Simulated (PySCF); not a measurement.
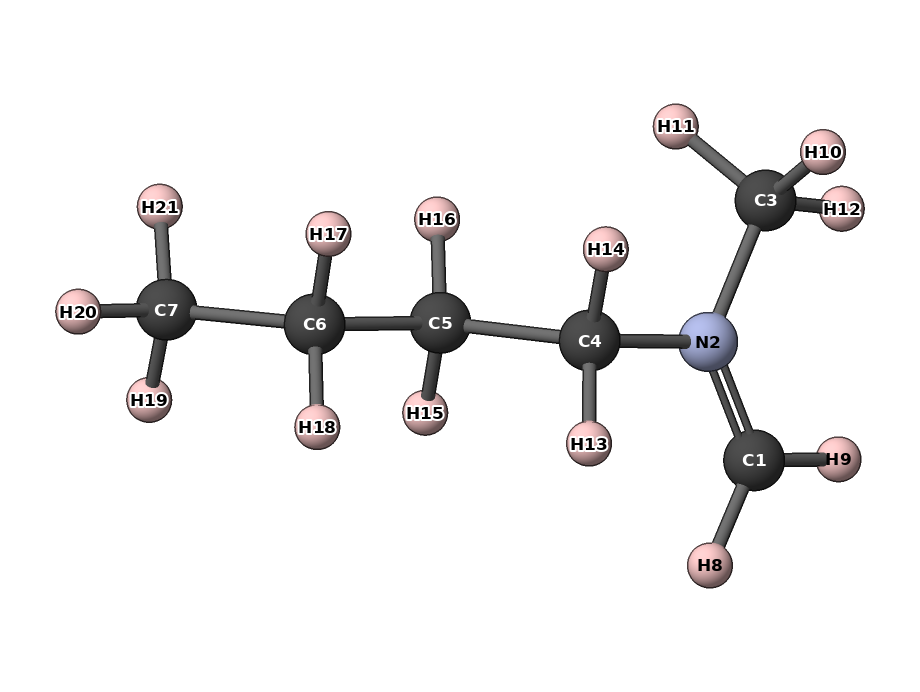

The questions are on Hirshfeld charges. State: charge +1, singlet. The computed structure is the end point of a GFN2-xTB optimisation. No frequency run is at hand to confirm it as a minimum. Properties computed with PBE0/pcSseg-1, gas phase (PySCF 2.14.0).

**Which atom carries the highest charge (most positive or least negative)?**

C1 (0.14 e).

**And the lowest?**

C7 (−0.10 e).

Give the Hirshfeld charges atom by atom.

```
atom  value (e)
  C1       0.14
  N2       0.10
  C3      −0.02
  C4       0.01
  C5      −0.06
  C6      −0.05
  C7      −0.10
  H8       0.12
  H9       0.12
 H10       0.09
 H11       0.09
 H12       0.09
 H13       0.07
 H14       0.08
 H15       0.05
 H16       0.05
 H17       0.05
 H18       0.05
 H19       0.05
 H20       0.06
 H21       0.05
```

Time and hardware: the PBE0/pcSseg-1 NMR shielding run behind this (21 atoms in its input) took 31 s (wall time) on one thread (processor not recorded).
